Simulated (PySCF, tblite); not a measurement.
# C5H8N2, a complex of two parts: infrared bands, interaction energy, NMR shifts and electronic excitations

Aim: the infrared bands, interaction energy, NMR shifts and electronic excitations of `N` with `c1ccncc1`.

Programs: tblite 0.8.0 and PySCF 2.14.0. All values are calculated, for the isolated system unless a continuum is named. Atoms count from 0, parts from 1.

## 1. Starting point

15 atoms, charge 0, multiplicity 1; geometry: rigid parts in contact. Parts: 1 = atoms 0–3, `N`, charge 0; 2 = atoms 4–14, `c1ccncc1`, charge 0.

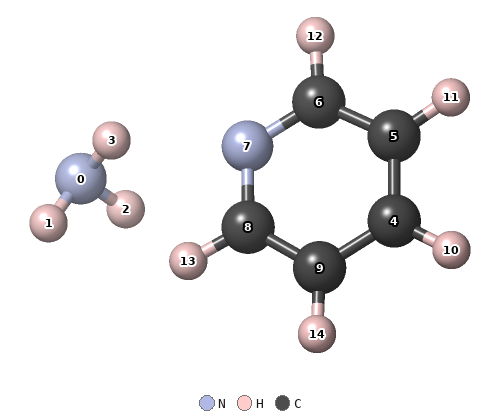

The starting geometry (nitrogen light blue, hydrogen pink, carbon dark grey), atoms numbered.

## 2. Docking the parts with GFN2-xTB

What the job is given:

```
{"job": {"kind": "dock", "xc": "GFN2-xTB", "basis": "xTB"}, "charge": 0, "multiplicity": 1, "parts": [{"atoms": "0-3", "charge": 0, "multiplicity": 1}, {"atoms": "4-14", "charge": 0, "multiplicity": 1}]}
N     -0.003018     0.003769     0.275073
H      0.914894    -0.236095    -0.079023
H     -0.659808    -0.675618    -0.089149
H     -0.252068     0.907945    -0.106900
C     -2.552095     1.006752    -4.317579
C     -3.230359     1.795641    -3.402100
C     -2.761856     1.836816    -2.097332
N     -1.704822     1.160426    -1.682636
C     -1.064108     0.407766    -2.559987
C     -1.442847     0.294922    -3.889431
H     -2.881286     0.948575    -5.345632
H     -4.100452     2.363738    -3.693251
H     -3.254327     2.439561    -1.345024
H     -0.206593    -0.129204    -2.175368
H     -0.886671    -0.331826    -4.569443
```

Method: GFN2-xTB search for minima from random contacts, gas phase.

Launch:

```bash
$ OMP_NUM_THREADS=1 python cluster_run.py task.json out
```

The driver reads the jobs from task.json and runs them one after another.

The log of the run:

```text
step      E/eV     max force
  0    -559.89074    0.377
  1    -559.89436    0.230
  2    -559.90293    0.292
  3    -559.90873    0.270
  4    -559.91494    0.279
  5    -559.92194    0.336
  6    -559.93221    0.379
  7    -559.94557    0.361
  8    -559.95941    0.319
  9    -559.97042    0.267
 10    -559.97828    0.193
 11    -559.98329    0.199
 12    -559.98673    0.210
 13    -559.98987    0.204
 14    -559.99243    0.140
 15    -559.99365    0.069
 16    -559.99407    0.043
 17    -559.99436    0.043
 18    -559.99468    0.037
 19    -559.99491    0.039
 20    -559.99508    0.036
 21    -559.99528    0.042
 22    -559.99558    0.052
 23    -559.99602    0.068
 24    -559.99646    0.064
 25    -559.99682    0.046
 26    -559.99713    0.043
 27    -559.99746    0.053
 28    -559.99776    0.050
 29    -559.99805    0.043
 30    -559.99837    0.047
 31    -559.99880    0.045
 32    -559.99935    0.055
 33    -559.99987    0.062
 34    -560.00036    0.061
 35    -560.00101    0.075
 36    -560.00214    0.100
 37    -560.00384    0.126
 38    -560.00581    0.120
 39    -560.00654    0.325
 40    -560.00789    0.113
 41    -560.00952    0.083
 42    -560.01054    0.119
 43    -560.01179    0.197
 44    -560.01294    0.078
 45    -560.01418    0.087
 46    -560.01514    0.086
 47    -560.01543    0.157
 48    -560.01701    0.079
 49    -560.01858    0.113
 50    -560.02015    0.143
 51    -560.02073    0.115
 52    -560.02108    0.051
 53    -560.02129    0.039
 54    -560.02144    0.033
 55    -560.02167    0.034
 56    -560.02180    0.042
 57    -560.02199    0.046
 58    -560.02211    0.033
 59    -560.02221    0.030
 60    -560.02231    0.025
 61    -560.02241    0.024
 62    -560.02251    0.027
 63    -560.02265    0.036
 64    -560.02285    0.040
 65    -560.02309    0.038
 66    -560.02331    0.039
 67    -560.02351    0.032
 68    -560.02376    0.046
 69    -560.02416    0.071
 70    -560.02477    0.087
 71    -560.02548    0.084
 72    -560.02614    0.093
 73    -560.02669    0.079
 74    -560.02707    0.049
 75    -560.02749    0.060
 76    -560.02812    0.072
 77    -560.02904    0.076
 78    -560.03010    0.077
 79    -560.03090    0.088
 80    -560.03114    0.055
 81    -560.03163    0.079
 82    -560.03198    0.073
 83    -560.03306    0.092
 84    -560.03383    0.088
 85    -560.03470    0.114
 86    -560.03477    0.101
 87    -560.03536    0.187
 88    -560.03566    0.064
 89    -560.03596    0.036
 90    -560.03632    0.062
 91    -560.03656    0.126
 92    -560.03697    0.056
 93    -560.03744    0.029
 94    -560.03774    0.079
 95    -560.03800    0.034
 96    -560.03818    0.037
 97    -560.03826    0.066
 98    -560.03849    0.030
 99    -560.03862    0.023
100    -560.03876    0.033
101    -560.03883    0.026
102    -560.03891    0.020
103    -560.03902    0.031
104    -560.03905    0.021
105    -560.03910    0.015
106    -560.03914    0.017
107    -560.03917    0.011

distinct minima (kcal/mol above the lowest): 0.00 0.19
binding energy -2.955 kcal/mol
```

Hardware: 1 thread of Arm Neoverse N1, shared host.

Step by step:

| step | energy from step 0 (eV) | largest force (eV/Å) |
| --- | --- | --- |
| 0 | 0.0000 | 0.3762 |
| 4 | -0.0242 | 0.2783 |
| 8 | -0.0687 | 0.3189 |
| 12 | -0.0960 | 0.2094 |
| 16 | -0.1033 | 0.0436 |
| 20 | -0.1043 | 0.0360 |
| 24 | -0.1057 | 0.0641 |
| 28 | -0.1070 | 0.0498 |
| 32 | -0.1086 | 0.0546 |
| 36 | -0.1114 | 0.1002 |
| 40 | -0.1171 | 0.1123 |
| 44 | -0.1222 | 0.0773 |
| 48 | -0.1263 | 0.0785 |
| 52 | -0.1303 | 0.0519 |
| 56 | -0.1311 | 0.0414 |
| 60 | -0.1316 | 0.0257 |
| 64 | -0.1321 | 0.0391 |
| 68 | -0.1330 | 0.0466 |
| 72 | -0.1354 | 0.0932 |
| 76 | -0.1374 | 0.0720 |
| 80 | -0.1404 | 0.0552 |
| 84 | -0.1431 | 0.0877 |
| 88 | -0.1449 | 0.0646 |
| 92 | -0.1462 | 0.0564 |
| 96 | -0.1474 | 0.0367 |
| 100 | -0.1480 | 0.0332 |
| 104 | -0.1483 | 0.0209 |
| 107 | -0.1484 | 0.0117 |

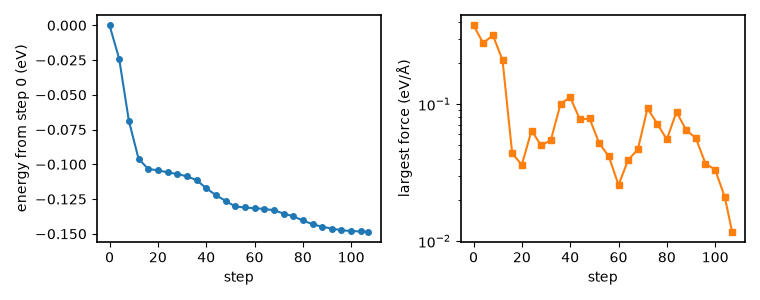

Energy and largest force along the relaxation.

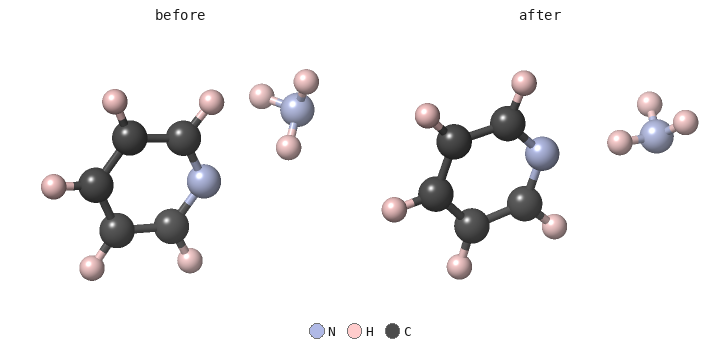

The geometry before (left) and after (right).

Distances of close pairs at the start and the end, largest changes first:

| bond | before (Å) | after (Å) | change (Å) |
| --- | --- | --- | --- |
| N0–H3 | 1.013 | 1.017 | +0.005 |
| C6–N7 | 1.322 | 1.323 | +0.002 |
| N0–H1 | 1.013 | 1.014 | +0.001 |
| N0–H2 | 1.013 | 1.014 | +0.001 |
| C8–C9 | 1.387 | 1.386 | -0.001 |
| N7–C8 | 1.322 | 1.322 | +0.001 |
| C6–H12 | 1.082 | 1.082 | -0.000 |
| C5–C6 | 1.387 | 1.386 | -0.000 |

Contacts between the parts in the structure taken on (a selection, picked against the atoms' radii; other short pairs can be missing):

```
  atoms  distance (Å)  kind (by distance and angle)  angle (°)
H3···N7          2.09                 hydrogen bond        177
```

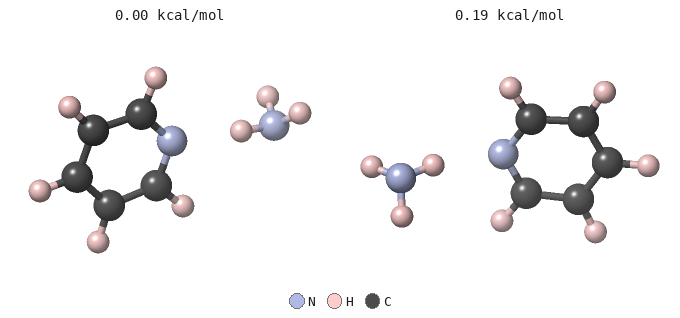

The minima found from 4 starts, with xTB energies counted from the lowest.

## 3. Harmonic vibrations: GFN2-xTB

What the job is given:

```
{"job": {"kind": "ir", "xc": "GFN2-xTB", "basis": "xTB"}, "charge": 0, "multiplicity": 1, "parts": [{"atoms": "0-3", "charge": 0, "multiplicity": 1}, {"atoms": "4-14", "charge": 0, "multiplicity": 1}]}
N     -0.423097     0.457203     0.856688
H      0.576605     0.608420     0.928938
H     -0.597494    -0.510555     1.102232
H     -0.669425     0.564783    -0.124415
C     -2.727268     1.167047    -4.421098
C     -3.097315     1.735259    -3.212194
C     -2.317341     1.471996    -2.096534
N     -1.238670     0.706348    -2.131885
C     -0.888013     0.169191    -3.288129
C     -1.596656     0.366294    -4.463119
H     -3.307963     1.343032    -5.315489
H     -3.969652     2.365653    -3.134433
H     -2.558856     1.888501    -1.127558
H      0.002499    -0.446180    -3.266880
H     -1.272770    -0.093824    -5.383908
```

Level: GFN2-xTB harmonic vibrations, gas phase.

The log of the run:

```text
mode    cm-1     km/mol
  1      21.4      0.85
  2      28.5      5.64
  3      40.5     42.99
  4     110.5      0.80
  5     199.6     30.83
  6     268.0     79.76
  7     330.0      0.03
  8     377.1      4.89
  9     585.5      7.00
 10     616.6      0.47
 11     686.9     17.17
 12     722.4      7.53
 13     892.6      0.02
 14     913.8      0.41
 15     926.9      0.00
 16     938.4      0.02
 17     988.1     15.24
 18    1081.2      3.21
 19    1099.4      0.39
 20    1102.1      6.50
 21    1165.5      0.01
 22    1208.0     72.95
 23    1212.7    105.22
 24    1278.2      0.37
 25    1285.8      4.36
 26    1410.4      7.57
 27    1449.8      8.27
 28    1573.2      9.10
 29    1585.0     52.21
 30    1600.5     27.33
 31    1601.7     26.56
 32    3053.9     30.53
 33    3065.0     15.56
 34    3070.8     22.18
 35    3092.7     62.35
 36    3095.6     22.68
 37    3378.6    108.27
 38    3440.9      4.47
 39    3464.8     11.98
```

The strongest bands and the atoms that carry them:

| cm⁻¹ | km/mol | atoms |
| --- | --- | --- |
| 268 | 79.8 | H3 56 %, H1 24 %, H2 15 % |
| 1208 | 73.0 | H12 20 %, H13 17 %, H3 14 %, H1 11 % |
| 1213 | 105.2 | H3 19 %, H13 16 %, H2 14 %, H1 14 % |
| 1585 | 52.2 | C8 23 %, C5 21 %, C6 20 %, C9 19 % |
| 3093 | 62.4 | H14 57 %, H11 33 % |
| 3379 | 108.3 | H3 81 % |

Strongest bands of the parts alone (cm⁻¹, km/mol): part 1: 1161 (211), 1593 (28), 1594 (28); part 2: 1583 (45), 3056 (34), 3091 (70).

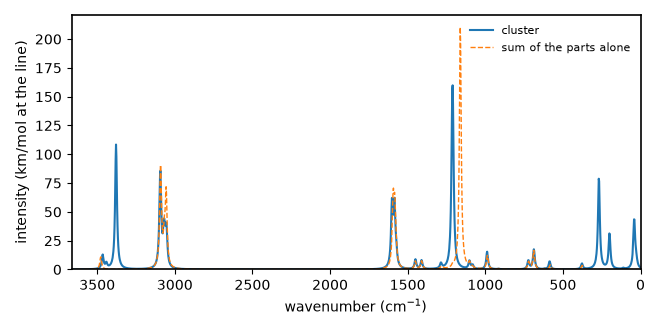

Infrared spectrum, unscaled, lines 14 cm⁻¹ wide, with the parts alone dashed.

On forming the cluster at 298.15 K and 1 atm (harmonic, kcal/mol): zero-point energy +0.97, all enthalpy terms beyond the electronic energy +1.33, −TΔS +6.69.

## 4. Interaction energy: PBE0-D3(BJ)/def2-SVPD

Settings changed since step 3:

```diff
@@ -1,2 +1,2 @@
-{"job": {"kind": "ir", "xc": "GFN2-xTB", "basis": "xTB"}, "charge": 0, "multiplicity": 1, "parts": [{"atoms": "0-3", "charge": 0, "multiplicity": 1}, {"atoms": "4-14", "charge": 0, "multiplicity": 1}]}
+{"job": {"kind": "inter", "xc": "PBE0", "basis": "def2-SVPD", "disp": "d3bj", "pairs": false}, "charge": 0, "multiplicity": 1, "parts": [{"atoms": "0-3", "charge": 0, "multiplicity": 1}, {"atoms": "4-14", "charge": 0, "multiplicity": 1}]}
 N     -0.423097     0.457203     0.856688
```

Method: PBE0-D3(BJ)/def2-SVPD interaction energy, counterpoise and uncorrected, gas phase.

The log of the run:

```text
part 1, own basis, geometry of the cluster
coarse grid: 2928 points
cycle   1  E = -56.4243929565  dE = -1.001e-01  |g| = 3.444e-01  |ddm| = 1.796e+00
cycle   2  E = -56.4031722480  dE =  2.122e-02  |g| = 4.670e-01  |ddm| = 1.084e+00
cycle   3  E = -56.4518124109  dE = -4.864e-02  |g| = 1.538e-02  |ddm| = 5.287e-01
cycle   4  E = -56.4518635442  dE = -5.113e-05  |g| = 2.160e-03  |ddm| = 1.339e-02
cycle   5  E = -56.4518645087  dE = -9.645e-07  |g| = 3.021e-04  |ddm| = 4.671e-03
final grid: 27112 points
cycle   6  E = -56.4534667468  dE = -4.347e-06  |g| = 5.384e-03  |ddm| = 1.298e-02
cycle   7  E = -56.4534615870  dE =  5.160e-06  |g| = 7.309e-03  |ddm| = 1.387e-02
cycle   8  E = -56.4534730423  dE = -1.146e-05  |g| = 8.278e-05  |ddm| = 7.635e-03
cycle   9  E = -56.4534730439  dE = -1.646e-09  |g| = 2.059e-05  |ddm| = 1.933e-04
cycle  10  E = -56.4534730441  dE = -1.132e-10  |g| = 1.207e-06  |ddm| = 2.557e-05
converged SCF energy = -56.4534730441

part 2, own basis, geometry of the cluster
coarse grid: 9592 points
cycle   1  E = -247.7633949499  dE =  1.013e+00  |g| = 2.860e-01  |ddm| = 8.470e+00
cycle   2  E = -247.7601455413  dE =  3.249e-03  |g| = 3.342e-01  |ddm| = 3.911e+00
cycle   3  E = -247.7862993328  dE = -2.615e-02  |g| = 6.572e-02  |ddm| = 2.328e+00
cycle   4  E = -247.7869620293  dE = -6.627e-04  |g| = 3.384e-02  |ddm| = 3.664e-01
cycle   5  E = -247.7872353499  dE = -2.733e-04  |g| = 8.420e-03  |ddm| = 2.363e-01
cycle   6  E = -247.7872535382  dE = -1.819e-05  |g| = 3.148e-03  |ddm| = 4.171e-02
cycle   7  E = -247.7872561026  dE = -2.564e-06  |g| = 2.466e-04  |ddm| = 1.090e-02
final grid: 93896 points
cycle   8  E = -247.8207307606  dE = -2.421e-05  |g| = 6.018e-03  |ddm| = 1.327e-01
cycle   9  E = -247.8207287913  dE =  1.969e-06  |g| = 6.825e-03  |ddm| = 5.724e-02
cycle  10  E = -247.8207404784  dE = -1.169e-05  |g| = 1.160e-03  |ddm| = 2.964e-02
cycle  11  E = -247.8207407831  dE = -3.047e-07  |g| = 3.101e-04  |ddm| = 7.232e-03
cycle  12  E = -247.8207408058  dE = -2.272e-08  |g| = 6.568e-05  |ddm| = 2.090e-03
cycle  13  E = -247.8207408066  dE = -7.884e-10  |g| = 3.028e-05  |ddm| = 2.024e-04
converged SCF energy = -247.8207408066

part 1, own basis, relaxed alone
coarse grid: 2928 points
cycle   1  E = -56.4239991247  dE = -9.693e-02  |g| = 3.460e-01  |ddm| = 1.799e+00
cycle   2  E = -56.4027899255  dE =  2.121e-02  |g| = 4.681e-01  |ddm| = 1.075e+00
cycle   3  E = -56.4516077494  dE = -4.882e-02  |g| = 1.513e-02  |ddm| = 5.250e-01
cycle   4  E = -56.4516572333  dE = -4.948e-05  |g| = 2.178e-03  |ddm| = 1.324e-02
cycle   5  E = -56.4516582125  dE = -9.792e-07  |g| = 3.056e-04  |ddm| = 4.668e-03
final grid: 27112 points
cycle   6  E = -56.4534461833  dE = -3.864e-06  |g| = 5.374e-03  |ddm| = 1.757e-02
cycle   7  E = -56.4534410781  dE =  5.105e-06  |g| = 7.292e-03  |ddm| = 1.268e-02
cycle   8  E = -56.4534524653  dE = -1.139e-05  |g| = 7.341e-05  |ddm| = 7.672e-03
cycle   9  E = -56.4534524666  dE = -1.308e-09  |g| = 1.969e-05  |ddm| = 9.812e-05
cycle  10  E = -56.4534524667  dE = -1.082e-10  |g| = 1.296e-06  |ddm| = 2.697e-05
converged SCF energy = -56.4534524667

part 2, own basis, relaxed alone
coarse grid: 9592 points
cycle   1  E = -247.7640274022  dE =  1.016e+00  |g| = 2.856e-01  |ddm| = 8.512e+00
cycle   2  E = -247.7609414692  dE =  3.086e-03  |g| = 3.327e-01  |ddm| = 3.891e+00
cycle   3  E = -247.7868719672  dE = -2.593e-02  |g| = 6.532e-02  |ddm| = 2.315e+00
cycle   4  E = -247.7875244386  dE = -6.525e-04  |g| = 3.370e-02  |ddm| = 3.632e-01
cycle   5  E = -247.7877953153  dE = -2.709e-04  |g| = 8.396e-03  |ddm| = 2.359e-01
cycle   6  E = -247.7878133951  dE = -1.808e-05  |g| = 3.147e-03  |ddm| = 4.155e-02
cycle   7  E = -247.7878159578  dE = -2.563e-06  |g| = 2.439e-04  |ddm| = 1.075e-02
final grid: 93896 points
cycle   8  E = -247.8207280063  dE = -2.865e-05  |g| = 5.775e-03  |ddm| = 2.023e-01
cycle   9  E = -247.8207260458  dE =  1.960e-06  |g| = 6.579e-03  |ddm| = 5.856e-02
cycle  10  E = -247.8207369018  dE = -1.086e-05  |g| = 1.219e-03  |ddm| = 2.954e-02
cycle  11  E = -247.8207372478  dE = -3.460e-07  |g| = 3.164e-04  |ddm| = 7.289e-03
cycle  12  E = -247.8207372720  dE = -2.418e-08  |g| = 5.851e-05  |ddm| = 2.181e-03
cycle  13  E = -247.8207372725  dE = -5.214e-10  |g| = 3.227e-05  |ddm| = 1.904e-04
cycle  14  E = -247.8207372728  dE = -2.851e-10  |g| = 3.267e-06  |ddm| = 1.346e-04
converged SCF energy = -247.8207372728

cluster
final grid: 121000 points
cycle   1  E = -304.2801943298  dE = -6.403e-03  |g| = 1.523e-02  |ddm| = 6.102e+00
cycle   2  E = -304.2802514876  dE = -5.716e-05  |g| = 1.250e-02  |ddm| = 5.232e-01
cycle   3  E = -304.2802864839  dE = -3.500e-05  |g| = 5.209e-03  |ddm| = 4.398e-02
cycle   4  E = -304.2802926576  dE = -6.174e-06  |g| = 2.169e-03  |ddm| = 1.627e-02
cycle   5  E = -304.2802938035  dE = -1.146e-06  |g| = 7.414e-04  |ddm| = 8.370e-03
cycle   6  E = -304.2802939269  dE = -1.234e-07  |g| = 1.512e-04  |ddm| = 2.467e-03
cycle   7  E = -304.2802939326  dE = -5.701e-09  |g| = 3.709e-05  |ddm| = 5.118e-04
cycle   8  E = -304.2802939329  dE = -2.955e-10  |g| = 1.137e-05  |ddm| = 1.254e-04
converged SCF energy = -304.2802939329

part 1 in the basis of the cluster
final grid: 121000 points
cycle   1  E = -56.4542885253  dE = -8.177e-04  |g| = 2.456e-03  |ddm| = 2.987e+00
cycle   2  E = -56.4542917044  dE = -3.179e-06  |g| = 6.459e-04  |ddm| = 2.110e-01
cycle   3  E = -56.4542916981  dE =  6.272e-09  |g| = 7.590e-04  |ddm| = 1.502e-02
cycle   4  E = -56.4542918219  dE = -1.237e-07  |g| = 2.802e-05  |ddm| = 1.645e-03
cycle   5  E = -56.4542918221  dE = -2.158e-10  |g| = 6.114e-06  |ddm| = 1.814e-04
converged SCF energy = -56.4542918221

part 2 in the basis of the cluster
final grid: 121000 points
cycle   1  E = -247.8218057286  dE = -1.064e-03  |g| = 3.421e-03  |ddm| = 4.836e+00
cycle   2  E = -247.8218093213  dE = -3.593e-06  |g| = 2.499e-03  |ddm| = 1.779e-01
cycle   3  E = -247.8218102748  dE = -9.535e-07  |g| = 1.476e-03  |ddm| = 1.124e-02
cycle   4  E = -247.8218107462  dE = -4.714e-07  |g| = 4.358e-04  |ddm| = 5.119e-03
cycle   5  E = -247.8218107929  dE = -4.673e-08  |g| = 1.025e-04  |ddm| = 1.252e-03
cycle   6  E = -247.8218107959  dE = -2.939e-09  |g| = 2.584e-05  |ddm| = 3.760e-04
cycle   7  E = -247.8218107960  dE = -1.713e-10  |g| = 4.251e-06  |ddm| = 6.551e-05
converged SCF energy = -247.8218107960

Interaction energy (kcal/mol)
  counterpoise       -3.585
  uncorrected        -4.771
  dispersion part    -0.955
  deformation        -0.015
  binding            -3.601

Decomposition of the uncorrected value (kcal/mol)
  electrostatic      -6.575
  Pauli               6.840
  orbital            -4.080
  dispersion         -0.955

Charge of each part in the cluster: -0.020 0.020
```

It took 78 s on 1 thread of Arm Neoverse N1, shared host; peak memory 0.61 GiB.

Contacts at this geometry (a selection, picked against the atoms' radii; other short pairs can be missing):

```
  atoms  distance (Å)  kind (by distance and angle)  angle (°)
H3···N7          2.09                 hydrogen bond        177
```

The decomposition goes in steps from the parts' own densities: electrostatics between them unchanged, then the rise on making their orbitals orthogonal (called Pauli here; it holds the exchange-correlation between the parts too, so it can be small or negative at long range), then orbital relaxation, then the dispersion term. Charges of the parts share the cluster's density out in proportion to the parts' own densities.

The SCF energies in the log hold no dispersion term; the tabulated energies do.

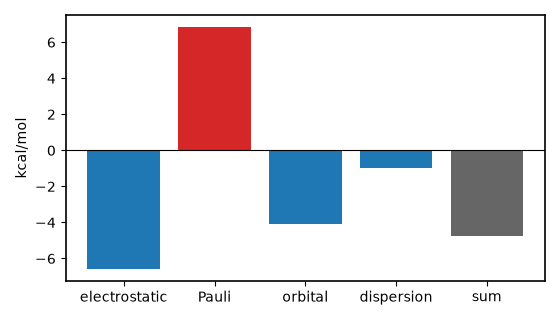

The terms of the uncorrected interaction energy.

The parts:

```csv
part,SMILES,deformation (kcal/mol),HOMO alone (eV),charge in the cluster (e)
1,N,-0.01,-7.63,-0.020
2,c1ccncc1,0.00,-7.38,0.020
```

A deformation below zero shows that the part was relaxed at another level.

[end of part 1 of 3]
